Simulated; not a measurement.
# Energy of Ga2P2H along a shift of atoms along one path

System: Ga2P2H (slab, 10 atoms in the cell).
Method: DFT PBE+D3(BJ), scalar-relativistic, plane waves, PAW, PAW set soft_1, no spin polarisation.

The 9 runs differ only in the geometry, by a shift of atoms along one path in a fixed cell. The shift s is measured from run 5: H9 moves along the Cartesian direction (0.00, 0.00, 1.00), and H10 with it in fixed proportion.

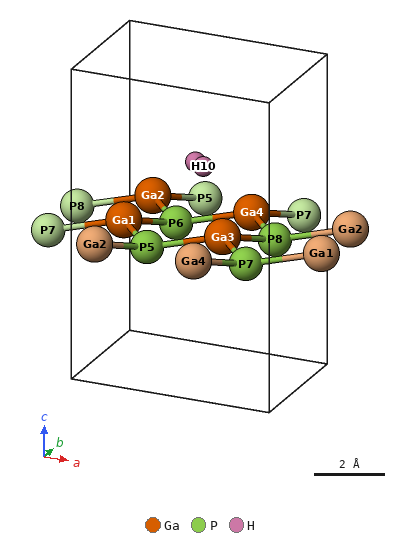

Figure 1. The structure of run 5 (ball-and-stick view of the cell of the calculation, with the vacuum cut short, seen slightly off an axis; neighbours outside the cell are drawn fainter; atoms are numbered from 1 in the order of the input).

### Input of run 5
```yaml
crystal:
  lattice:
    - [7.7624158695, 0.0, 0.0]
    - [-3.8812079347, 6.7224493377, 0.0]
    - [0.0, 0.0, 18.3968054313]
  atoms:
    - { symbol: Ga, position: [0.1666666667, 0.3333333333, 0.2389983113] }
    - { symbol: Ga, position: [0.1666666667, 0.8333333333, 0.2389983113] }
    - { symbol: Ga, position: [0.6666666667, 0.3333333333, 0.2389983113] }
    - { symbol: Ga, position: [0.6666666667, 0.8333333333, 0.2389983113] }
    - { symbol: P, position: [0.3333333333, 0.1666666667, 0.2174290539] }
    - { symbol: P, position: [0.3333333333, 0.6666666667, 0.2174290539] }
    - { symbol: P, position: [0.8333333333, 0.1666666667, 0.2174290539] }
    - { symbol: P, position: [0.8333333333, 0.6666666667, 0.2174290539] }
    - { symbol: H, position: [0.4721083804, 0.5278916196, 0.3330363771] }
    - { symbol: H, position: [0.5278916196, 0.4721083804, 0.3330363771] }
basis:
  ecutwfc: 420
kpoints:
  mp_grid: { grid: [6, 6, 1] }
hamiltonian:
  xc: pbe
  pseudopotentials: { kind: paw, paw: { folder: soft_1 } }
  dispersion: d3bj
scf:
  occupations: { method: gaussian, width: 0.05 }
output:
  forces: true
  eigenvalues: true
efield:
  axis: 3
  dipole_correction: true
  ramp_width: 0.04
```

Command:
```bash
dft run input.yaml --threads 1 --pin off --max-ram 3072MiB --backend cpu --events-out ev --progress --plain --runs-dir out
```

Run 7 differs from it as follows:
```diff
-    - { symbol: H, position: [0.4721083804, 0.5278916196, 0.3330363771] }
-    - { symbol: H, position: [0.5278916196, 0.4721083804, 0.3330363771] }
+    - { symbol: H, position: [0.4721083804, 0.5278916196, 0.3803271963] }
+    - { symbol: H, position: [0.5278916196, 0.4721083804, 0.3803271963] }
```

### Results, with one run withheld

```csv
run,shift s of H9 (Å),"free energy per atom, from the lowest run given (meV)",gap on the mesh (eV),force along the path (eV/Å)
1,−1.2800,182.45,1.80,1.311
2,−0.9600,135.92,1.85,1.520
3,−0.6400,89.39,1.84,1.339
4,−0.3200,52.13,1.83,0.978
5,0.0000,26.76,1.81,0.618
6,0.3200,11.67,1.79,0.341
7,0.8700,?,?,?
8,1.2700,0.00,1.77,0.000
9,1.8700,1.12,1.76,−0.027
```

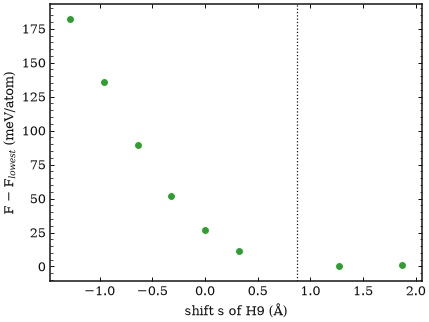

Figure 2. Free energy per atom of the runs given; the dotted line marks run 7.

Fit the runs given and predict run 7.

A cubic polynomial in the coordinate, fitted to the 8 runs given, misses them by at most 4.99 meV per atom. With x = s − 0.0325, it reads F = 27.383 − 61.359 x + 37.228 x² − 6.1084 x³ (meV per atom). At run 7 it gives −1.48 meV per atom, and the run itself gives 1.29. The slope of the fit gives a force −dF/ds of 0.119 eV/Å along the path (summed over the atoms that move), and the printed forces give 0.076 eV/Å. The fit has its minimum at s = 1.1816 Å. So low a polynomial doesn't follow these energies more closely. The gap on the mesh lies between 1.76 eV (run 9) and 1.85 eV (run 2); run 7 has 1.78 eV. These are gaps of this functional on this mesh, which can miss the band edges; they aren't the measured gap.

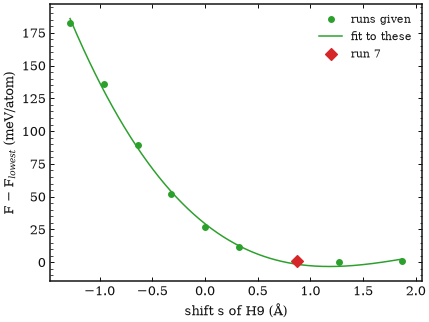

Figure 3. The fit and the withheld run.

### Output, shortened to warnings, some set-up lines, iterations and results (run 7)
```
Basis set: ecut = 420 eV, 18751 PW (Γ), exchange–correlation on 108×108×250 points (8 copies of the dense FFT grid, shifted against one another)
Symmetry: 2 space group operations
k-points: 13 of 36 (time reversal used)
[...]
SCF iter   1: F=—  HF=-18190.035135 eV  |F-HF|=—  |Δ(HF+E_count)|=         —  Δρ=2.53e-2  dr2=8.39e0  ethr=3.10e-3  p=-0.000 e·Å  D=-8.54e-7 V/Å  ΔV_dip=0.00 eV  …
SCF iter   2: F=—  HF=-18187.925348 eV  |F-HF|=—  |Δ(HF+E_count)|=    2.11e0  Δρ=1.15e-2  dr2=1.40e0  ethr=3.10e-3  p=0.413 e·Å  D=7.79e-2 V/Å  ΔV_dip=-1.43 eV  …
SCF iter   3: F=—  HF=-18187.676284 eV  |F-HF|=—  |Δ(HF+E_count)|=   2.49e-1  Δρ=5.02e-3  dr2=3.81e-1  ethr=1.90e-3  p=0.079 e·Å  D=1.50e-2 V/Å  ΔV_dip=-0.28 eV  …
SCF iter   4: F=—  HF=-18187.596979 eV  |F-HF|=—  |Δ(HF+E_count)|=   7.93e-2  Δρ=1.31e-3  dr2=1.52e-2  ethr=5.15e-4  p=0.245 e·Å  D=4.62e-2 V/Å  ΔV_dip=-0.85 eV  …
SCF iter   5: F=—  HF=-18187.598225 eV  |F-HF|=—  |Δ(HF+E_count)|=   1.25e-3  Δρ=4.66e-4  dr2=1.21e-3  ethr=2.06e-5  p=0.229 e·Å  D=4.32e-2 V/Å  ΔV_dip=-0.79 eV  …
SCF iter   6: F=—  HF=-18187.598424 eV  |F-HF|=—  |Δ(HF+E_count)|=   1.99e-4  Δρ=1.21e-4  dr2=1.14e-4  ethr=1.63e-6  p=0.235 e·Å  D=4.44e-2 V/Å  ΔV_dip=-0.82 eV  …
SCF iter   7: F=—  HF=-18187.598447 eV  |F-HF|=—  |Δ(HF+E_count)|=   2.29e-5  Δρ=2.52e-5  dr2=5.27e-6  ethr=1.54e-7  p=0.235 e·Å  D=4.43e-2 V/Å  ΔV_dip=-0.81 eV  …
SCF iter   8: F=—  HF=-18187.598382 eV  |F-HF|=—  |Δ(HF+E_count)|=   6.58e-5  Δρ=8.98e-6  dr2=1.12e-6  ethr=7.12e-9  p=0.235 e·Å  D=4.43e-2 V/Å  ΔV_dip=-0.81 eV  …
SCF iter   9: F=—  HF=-18187.598382 eV  |F-HF|=—  |Δ(HF+E_count)|=   2.45e-7  Δρ=3.86e-6  dr2=2.71e-7  ethr=1.51e-9  p=0.235 e·Å  D=4.43e-2 V/Å  ΔV_dip=-0.81 eV  …
SCF iter  10: F=-18187.598382 eV  HF=-18187.598382 eV  |F-HF|=2.42e-9  |Δ(HF+E_count)|=   5.44e-8  Δρ=7.87e-7  dr2=5.71e-9  ethr=1.35e-10  p=0.235 e·Å  D=4.43e-2 V/Å  …
SCF 1 converged in 10 iterations: F = -18187.598382 eV  dr2 = 5.71e-9
SCF converged after 10 iterations
Free energy (F): -18187.598382 eV
Harris-Foulkes:  -18187.598382 eV  (|F-HF|=2.42e-9)
Internal energy: -18187.598382 eV  (E = F + TS)
E sigma→0 (E₀):  -18187.598382 eV
Fermi energy:    -2.331305 eV
Dipole field:    D = 0.044289 V/Å  (p = 0.234962 e·Å, saw-weighted, corrected)
Work function:   Φ+ = 4.0524 eV   Φ− = 4.8672 eV
Levels:          The Fermi level and band energies are counted from a zero that moves with the ramp; work functions are not
--- Per-component energies (eV) ---
  E_band       = -964.333734
  E_kinetic    = 741.512599
  E_local      = -29188.166942  (includes V_loc(G=0)·N_el)
  E_nonlocal   = -243.711710
  E_hartree    = 14928.588418
  E_xc         = -558.153408
  E_vxc        = -484.095076  (∫ρ·V_xc dr)
  E_paw        = -10194.665707  (= ΣΔE_a)
  E_vpaw       = -1650.790107  (= ΣTr[D̂ρ^β])
  E_aug_tail   = -0.002860  (compensation charges beyond the density's cutoff)
  E_efield     = 0.005203  (sawtooth field / dipole correction)
  E_vefield    = 3.741914  (∫n·V_field dr)
  E_ewald      = 6328.103688
  E_disp       = -1.107663  (pairwise vdW)
  E_smearing   = -0.000000  (= −TS)
  E_closure    = 0.000000  (closes the sum)
  Σ components = -18187.598382   (vs F -18187.598382, Δ=0.00e0)
--- Forces (eV/Å), atoms counted from 1 ---
  atom   1  Ga     0.00339276    -0.01265024    -0.01514752
  atom   2  Ga    -0.01318239     0.00761085    -0.00834978
  atom   3  Ga     0.00158285    -0.00091386    -0.02691522
  atom   4  Ga     0.01265180     0.00338691    -0.01514752
  atom   5  P      0.00496732    -0.00684235    -0.01129306
  atom   6  P      0.00369304    -0.00213218     0.00705847
  atom   7  P     -0.00185048     0.00106837     0.00529603
  atom   8  P      0.00840931    -0.00088065    -0.01129306
  atom   9  H     -0.07856848     0.04536154     0.03533607
  atom  10  H      0.05890392    -0.03400820     0.04051962
  max |Σ_I F_I| component: 6.40e-5 eV/Å
```

Cost: 9 timed runs behind this (PBE+D3(BJ) single point; inputs of 10 atoms) took 56 to 67 s of wall time each (median 59 s), on one thread of Arm Neoverse V2. The hosts were shared with other jobs. The program was a development build.
